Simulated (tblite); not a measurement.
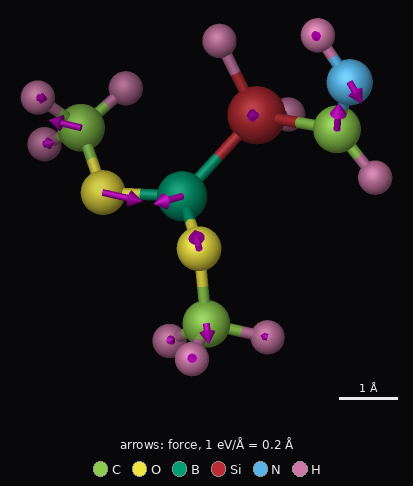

Starting geometry of C$_{3}$H$_{10}$BNO$_{2}$Si with the computed forces as purple arrows. A ball-and-stick model, seen at a tilt.

Level of theory: GFN2-xTB geometry optimisation, gas phase (tblite). 

What follows when this structure is relaxed?

It isn't relaxed: the largest force vector, on an O atom, is 3.71 eV/Å. The final displacements have little in common with the starting forces (cosine between the two patterns 0.16). The atom that moves furthest after the best rigid fit is an H atom (0.89 Å). Largest moves by element: H 0.89 Å, O 0.81 Å, N 0.33 Å, C 0.33 Å, Si 0.21 Å, B 0.21 Å. Some distances before and after: B–O 1.462 → 1.349 Å, B–O 1.449 → 1.359 Å, C–Si 1.847 → 1.906 Å, C–H 1.139 → 1.092 Å. Bond angles that change, for instance: C–N–H 124.8° → 114.5°, B–O–C 114.5° → 124.3°, C–O–B 116.5° → 125.2°. Among other motions, groups turn about B–O by about 70°, C–O by about 55°. After 92 geometry steps the energy has fallen by 135.6 kJ/mol.

Timing: the GFN2-xTB geometry optimisation behind this (18 atoms in its input) took 1.2 s of wall time on one thread of Arm Neoverse N1, with a peak memory of 0.18 GiB. The host was shared with other jobs.
